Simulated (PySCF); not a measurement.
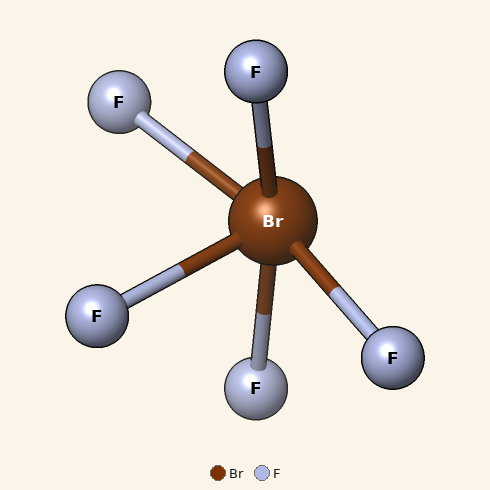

The computed structure is the end point of a PBE0/def2-SVP optimisation. Properties computed with RKS-based PBE0, Br def2-SVP, F def2-SVP; non-relativistic; density fitting (PySCF 2.14.0).

Predict the main results.

The species is BrF₅.
- dipole moment: 1.61 D
- HOMO energy (Kohn–Sham orbital): −10.65 eV
- LUMO energy (Kohn–Sham orbital): −3.76 eV
- HOMO–LUMO gap: 6.89 eV
- mean static polarisability: 28.8 bohr³

Cost: the PySCF run behind this (6 atoms in its input) needed 29 s (wall time) on 4 threads (processor not recorded).
